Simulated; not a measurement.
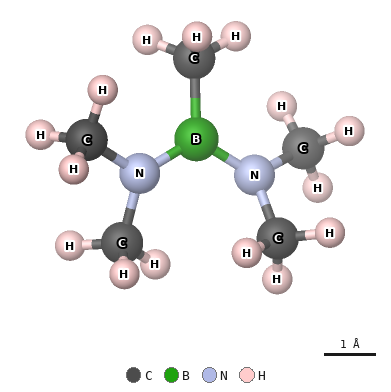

C$_{5}$H$_{15}$BN$_{2}$, before the relaxation. A ball-and-stick model, seen at a tilt.

The start comes from GFN2-xTB.

Computed with RKS PBE0-D4/def2-TZVP.

Input
```yaml
crystal:
  periodic: [false, false, false]
  atoms:
    - {symbol: C, position_ang: [-0.585250, 2.029260, 0.158600]}
    - {symbol: B, position_ang: [-0.152270, 0.491120, 0.025680]}
    - {symbol: N, position_ang: [0.127810, -0.071650, -1.248680]}
    - {symbol: C, position_ang: [1.085900, -1.124430, -1.493540]}
    - {symbol: C, position_ang: [-0.372440, 0.463390, -2.493350]}
    - {symbol: N, position_ang: [-0.036350, -0.277530, 1.210170]}
    - {symbol: C, position_ang: [-0.117530, -1.717890, 1.284040]}
    - {symbol: C, position_ang: [-0.003440, 0.300760, 2.533300]}
    - {symbol: H, position_ang: [0.217960, 2.610210, 0.613050]}
    - {symbol: H, position_ang: [-1.462560, 2.153520, 0.791820]}
    - {symbol: H, position_ang: [-0.801530, 2.505320, -0.793670]}
    - {symbol: H, position_ang: [0.610690, -2.027360, -1.899790]}
    - {symbol: H, position_ang: [1.824840, -0.782600, -2.229120]}
    - {symbol: H, position_ang: [1.615220, -1.377110, -0.580820]}
    - {symbol: H, position_ang: [-0.698790, -0.357010, -3.142370]}
    - {symbol: H, position_ang: [0.398270, 1.030820, -3.031880]}
    - {symbol: H, position_ang: [-1.225610, 1.110740, -2.315710]}
    - {symbol: H, position_ang: [-0.389030, -2.132970, 0.319250]}
    - {symbol: H, position_ang: [-0.892140, -2.003910, 2.005760]}
    - {symbol: H, position_ang: [0.827180, -2.165630, 1.619250]}
    - {symbol: H, position_ang: [0.786150, -0.171960, 3.128160]}
    - {symbol: H, position_ang: [-0.955320, 0.149630, 3.058830]}
    - {symbol: H, position_ang: [0.198260, 1.365290, 2.481040]}
basis:
  gaussian: {orbitals: def2-TZVP}
hamiltonian: {xc: pbe0, dispersion: d4}
relax: {f_tol: 0.005, max_steps: 150}
```

What does the optimiser find from here?

H17 moves most after the best rigid fit: 0.14 Å. By element the largest moves are H 0.14 Å, C 0.03 Å, B 0.02 Å, N 0.01 Å. Some distances before and after: C1–B2 1.603 → 1.588 Å, B2–N3 1.421 → 1.430 Å, C1–H9 1.090 → 1.097 Å, C1–H10 1.089 → 1.094 Å. After 8 geometry steps the energy has fallen by 0.53 kcal/mol. The largest force component goes from 0.61 to 0.0035 eV/Å.

The structure at the end:

```xyz
23

C    -0.6093    2.0235    0.1586
B    -0.1686    0.5035    0.0268
N     0.1328   -0.0612   -1.2523
C     1.0810   -1.1260   -1.4638
C    -0.3513    0.4729   -2.4989
N    -0.0430   -0.2811    1.2135
C    -0.1240   -1.7187    1.2610
C     0.0053    0.2985    2.5308
H     0.2072    2.6076    0.5995
H    -1.4745    2.1582    0.8140
H    -0.8358    2.5020   -0.7943
H     0.6142   -2.0454   -1.8456
H     1.8291   -0.8154   -2.2057
H     1.6112   -1.3642   -0.5440
H    -0.7847   -0.3245   -3.1170
H     0.4529    0.9376   -3.0878
H    -1.1293    1.2152   -2.3347
H    -0.4176   -2.1238    0.2947
H    -0.8837   -2.0244    1.9925
H     0.8214   -2.1910    1.5641
H     0.8715   -0.0755    3.0931
H    -0.8918    0.0502    3.1161
H     0.0872    1.3822    2.4793
```

After the run, drawn alike:

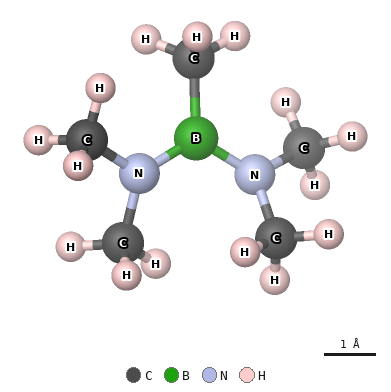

Cost: the PBE0-D4/def2-TZVP relaxation behind this (23 atoms in its input) took 17 s of wall time on one NVIDIA H100 GPU, with 2 threads (processor not recorded). The GPU was shared with other jobs. The program was a development build.
